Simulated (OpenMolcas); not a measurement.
# Nb⁴⁺ complex: multiconfigurational calculation

System: Nb⁴⁺ with 6 ligands (F; octahedron, 1.804 Å), embedded in Cs2GeF6 by model potentials and point charges, whose field is part of the energies.
Method: state-averaged CASSCF, active space 1 electron in the shell 4d, basis ANO-RCC-VTZP on the metal and ANO-RCC-VDZP on the ligands, DKH2 scalar Hamiltonian, spin-orbit coupling by RASSI with atomic mean-field integrals (OpenMolcas).

## Input file
```
&GATEWAY
Basis set
Nb.ANO-RCC-VTZP.
Nb1 0.0 0.0 0.0 Angstrom
End of basis
Basis set
F.ANO-RCC-VDZP.
L1 1.804000 0.000000 0.000000 Angstrom
L2 0.000000 1.804000 0.000000 Angstrom
L3 0.000000 0.000000 1.804000 Angstrom
End of basis
Basis set
Cs.EMB-AIMP.Seijo.0s.0s.ECP.Cs2GeF6.
PseudoCharge
* 16 symmetry-unique lattice sites within 7.6 angstrom
End of basis
Basis set
F.EMB-AIMP.Seijo.0s.0s.ECP.Cs2GeF6.
PseudoCharge
* 27 symmetry-unique lattice sites within 7.6 angstrom
End of basis
Basis set
Ge.EMB-AIMP.Seijo.0s.0s.ECP.Cs2GeF6.
PseudoCharge
* 6 symmetry-unique lattice sites within 7.6 angstrom
End of basis
Symmetry
XYZ
AngMom=0.0 0.0 0.0
AMFI
RICD
XField
1358 Angstrom 0
* Evjen-weighted lattice charges
&SEWARD
&RASSCF
FileOrb=start.orb
Symmetry=1
Spin=2
nActEl=1 0 0
Inactive=24 24
Ras2=5 0
CIRoot=5 5 1
SDav=5
CIMx=300
Iter=150 100
PrWF=0.3
OrbListing=Nothing
MaxOrb=0
LevShft=1.0
>>> COPY $Project.JobIph JOB001
&RASSI
NrOfJobIphs=1 5
1 2 3 4 5
IphNames
JOB001
EJob
SpinOrbit
DIPRint=1.0
SOCoupling=1000.0
Subsets=2
Property=9
'ANGMOM' 1 'ANGMOM' 2 'ANGMOM' 3 'MLTPL  1' 1 'MLTPL  1' 2 'MLTPL  1' 3
'AMFI' 1 'AMFI' 2 'AMFI' 3
SOProperty=3
'ANGMOM' 1 'ANGMOM' 2 'ANGMOM' 3
```

The file start.orb holds starting orbitals from an earlier step. A driver script formed the levels outside the program, from RASSI's spin-orbit matrix and the active-space energies, averaged over the components of each term or state.

Command:
```bash
OMP_NUM_THREADS=1 MOLCAS_MEM=2457 MOLCAS_PROJECT=a pymolcas a.inp > a.log  # once for each step of the input, in one work folder
```

## Output (extracts)
```
--- SEWARD ---
Basis set label: NB.ANO-RCC...7S6P4D2F1G.

      Electronic valence basis set:
      ------------------
      Associated Effective Charge  41.000000 au
      Associated Actual Charge     41.000000 au
      Nuclear Model: Point charge

      Shell  nPrim  nBasis  Cartesian Spherical Contaminant
         s      21       7        X
         p      18       6        X
         d      13       4                 X
         f       6       2                 X
         g       4       1                 X
                  Relativistic Douglas-Kroll-Hess integrals:
                    - DKH order of Hamiltonian: 2
                    - DKH order of Properties : 0
                  Atomic mean-field integrals
--- RASSCF ---
Wave function specifications:
      -----------------------------

      Number of closed shell electrons          96
      Number of electrons in active shells       1
      Max number of holes in RAS1 space          0
      Max nr of electrons in RAS3 space          0
      Number of inactive orbitals               48
      Number of active orbitals                  5
      Number of secondary orbitals              99
      Spin quantum number                      0.5
      State symmetry                             1
Orbital specifications:
      -----------------------

      Symmetry species                           1   2
                                                ag  au
      Frozen orbitals                            0   0
      Inactive orbitals                         24  24
      Active orbitals                            5   0
      RAS1 orbitals                              0   0
      RAS2 orbitals                              5   0
      RAS3 orbitals                              0   0
      Secondary orbitals                        49  50
      Deleted orbitals                           0   0
      Number of basis functions                 78  74
      Number of CSFs                             5
      Number of root(s) required                 5
      Iter CI   SX   CI       RASSCF       Energy    max ROT     max BLB   max BLB  Level Ln srch  Step   QN
          iter iter root      energy       change     param      element    value   shift minimum  type update
 Nr of preliminary CI iterations:   1
      Total energies have been shifted. Add                -4000.00 au
        1   1   11    0  -413.56844657    0.00E+00  -1.34E-01*  24  27 1  4.16E-01*  0.62   0.00    SX    NO
        2   1   11    0  -414.70755180   -1.14E+00*  6.82E-02   24  27 1  2.18E-01*  0.72   0.00    SX    NO
        3   1   10    0  -414.85704758   -1.49E-01* -2.30E-02   24  27 1  7.93E-02*  0.81   0.00    SX    NO
        4   1   10    0  -414.88099869   -2.40E-02* -1.07E-02   24  27 1  3.70E-02*  0.82   0.00    SX    NO
        5   1   10    0  -414.88667275   -5.67E-03* -1.01E-02   24  27 1  1.66E-02*  0.83   2.02    LS   YES
        6   1    9    0  -414.88860582   -1.93E-03* -4.73E-03   12  42 2  3.57E-03*  0.83   1.07    QN   YES
        7   1    9    0  -414.88879491   -1.89E-04* -2.83E-03   24  27 1 -2.07E-03*  0.83   1.61    LS   YES
        8   1    9    0  -414.88882629   -3.14E-05* -2.45E-03    7  42 2 -2.44E-03*  0.83   1.01    QN   YES
        9   1    8    0  -414.88885276   -2.65E-05* -2.26E-03   24  27 1 -9.54E-04*  0.83   1.38    QN   YES
       10   1    8    0  -414.88885905   -6.29E-06* -1.38E-03   24  27 1 -2.44E-04*  0.83   1.34    QN   YES
       11   1    7    0  -414.88886041   -1.36E-06* -7.04E-04    7  42 2  1.49E-04*  0.83   1.36    QN   YES
       12   1    7    0  -414.88886069   -2.85E-07*  3.15E-04   24  27 1  7.52E-05   0.83   1.32    QN   YES
       13   1    6    0  -414.88886076   -6.16E-08*  1.79E-04   24  27 1  5.16E-05   0.83   1.46    QN   YES
       14   1    6    0  -414.88886078   -1.90E-08*  6.35E-05   24  27 1  1.94E-05   0.83   1.34    QN   YES
       15   1    5    0  -414.88886078   -3.82E-09  -1.27E-05   12  51 1  8.42E-06   0.83   1.29    QN   YES
      Convergence after 15 iterations
       16   1    5    0  -414.88886078   -5.28E-10  -1.27E-05   12  51 1  2.22E-06   0.83   1.29    QN   YES
      Natural orbitals and occupation numbers for root  1
      sym 1:   1.000000   0.000000  -0.000000  -0.000000   0.000000
      Natural orbitals and occupation numbers for root  2
      sym 1:   0.000000   1.000000   0.000000  -0.000000  -0.000000
      Natural orbitals and occupation numbers for root  3
      sym 1:   0.000000   0.000000   0.000000   1.000000  -0.000000
::    RASSCF root number  1 Total energy:  -4414.97907106
::    RASSCF root number  2 Total energy:  -4414.97907106
::    RASSCF root number  3 Total energy:  -4414.97907106
::    RASSCF root number  4 Total energy:  -4414.75354536
::    RASSCF root number  5 Total energy:  -4414.75354536
--- RASSI ---
SPIN-FREE ENERGIES:
  (Shifted by EMIN (a.u.) =      -4414.9790710577)

 SF State       Relative EMIN(au)   Rel lowest level(eV)    D:o, cm**(-1)

     1             0.0000000000        0.0000000000              0.0000
     2             0.0000000000        0.0000000000              0.0000
     3             0.0000000000        0.0000000000              0.0000
     4             0.2255256953        6.1368668042          49497.1688
     5             0.2255256953        6.1368668042          49497.1688
     Dipole printing threshold changed to   1.00000000E+00
Eigenvalues of complex Hamiltonian:
   -----------------------------------
  (Shifted by EMIN (a.u.) =      -4414.9790710577)

 SO State       Relative EMIN(au)   Rel lowest level(eV)    D:o, cm**(-1)

     1            -0.0014995384        0.0000000000              0.0000
     2            -0.0014995384        0.0000000000              0.0000
     3            -0.0014995384        0.0000000001              0.0000
     4            -0.0014995384        0.0000000001              0.0000
     5             0.0028825089        0.1192415815            961.7482
     6             0.0028825089        0.1192415815            961.7482
     7             0.2255839793        6.1792573102          49839.0713
     8             0.2255839793        6.1792573102          49839.0713
     9             0.2255839793        6.1792573102          49839.0713
    10             0.2255839793        6.1792573102          49839.0713
Weights of the five most important spin-orbit-free states for each spin-orbit state.

 SO State  Total energy (au)           Spin-free states, spin, and weights
 -------------------------------------------------------------------------------------------------------
    1        -0.001500       2 0.5  0.5912    3 0.5  0.3829    1 0.5  0.0257    5 0.5  0.0002    4 0.5  0.0000
    2        -0.001500       2 0.5  0.6041    3 0.5  0.3659    1 0.5  0.0297    5 0.5  0.0002    4 0.5  0.0000
    3        -0.001500       1 0.5  0.6404    3 0.5  0.2847    2 0.5  0.0747    4 0.5  0.0002    5 0.5  0.0000
    4        -0.001500       1 0.5  0.6372    3 0.5  0.2995    2 0.5  0.0630    4 0.5  0.0002    5 0.5  0.0000
    5         0.002883       2 0.5  0.3333    3 0.5  0.3333    1 0.5  0.3333    4 0.5  0.0000    5 0.5  0.0000
    6         0.002883       2 0.5  0.3333    3 0.5  0.3333    1 0.5  0.3333    4 0.5  0.0000    5 0.5  0.0000
    7         0.225584       5 0.5  0.9997    3 0.5  0.0001    2 0.5  0.0001    1 0.5  0.0000    4 0.5  0.0000
    8         0.225584       5 0.5  0.9997    3 0.5  0.0001    2 0.5  0.0001    1 0.5  0.0000    4 0.5  0.0000
    9         0.225584       4 0.5  0.9997    1 0.5  0.0002    2 0.5  0.0001    3 0.5  0.0000    5 0.5  0.0000
   10         0.225584       4 0.5  0.9997    1 0.5  0.0002    2 0.5  0.0001    3 0.5  0.0000    5 0.5  0.0000
 -------------------------------------------------------------------------------------------------------
```

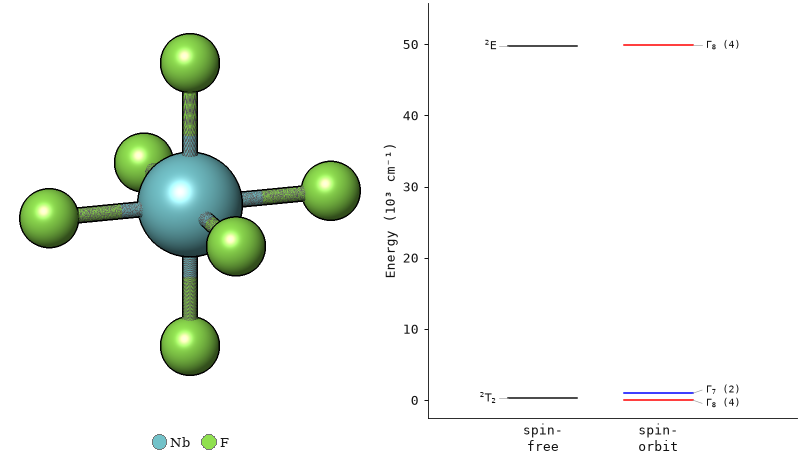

Fig. 1: Nb⁴⁺ (4d) as a dopant in Cs₂GeF₆, a cluster with its 6 nearest F⁻ at 1.804 Å (octahedron) embedded in model potentials and point charges; the geometry was set, not optimised, and its levels. Labels give the representation in O, Td, D4 or D3 as the site allows (double group for half-integer spin) where it could be assigned and, in brackets, the degeneracy; spin-free states, where drawn, share the zero of the spin-orbit levels. The ground level is Γ₈, 4-fold degenerate, 100 % from states of spin multiplicity 2. The next level lies at 962 cm⁻¹ (Γ₇). The lowest spin-free state is ²T₂; of the same spin there follows at 49,500 cm⁻¹ (²E) above it. The active orbitals hold 75 to 84 % metal character (Löwdin), and the Mulliken charge of the metal is +2.39.

## Results in brief

- outcome: converged
- energy of the lowest spin-free term: −4414.97907 hartree
- energy of the lowest spin-orbit level: −4414.98057 hartree
- largest spread among components of a term: 0.0 cm⁻¹
- hardware: 1 thread of Arm Neoverse V1, 24 GiB of memory available, shared host
- wall time: 13 s
- peak memory: 0.4 GiB

## Remarks

Caveats: covalent bonds, ligand orbitals missing from the active space; the geometry is set by hand, with no relaxation.
